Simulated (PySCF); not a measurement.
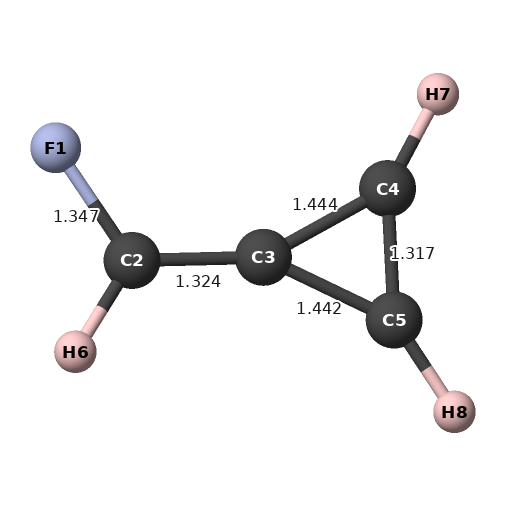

The numbers beside the sticks are distances in Å. Sticks don't show bond order. The geometry was computed by an optimisation with PBE0-D3(BJ)/def2-SVP. No frequency run is at hand to confirm it as a minimum.

Which of the marked bonds are single, double, triple or aromatic?

F1–C2 single; C2–C3 double; C3–C4 single; C3–C5 single; C4–C5 double.

Write the SMILES.

FC=C1C=C1

Timing: the PBE0-D3(BJ)/def2-SVP geometry optimisation behind this (8 atoms in its input) took 35 s of wall time on one thread (processor not recorded).
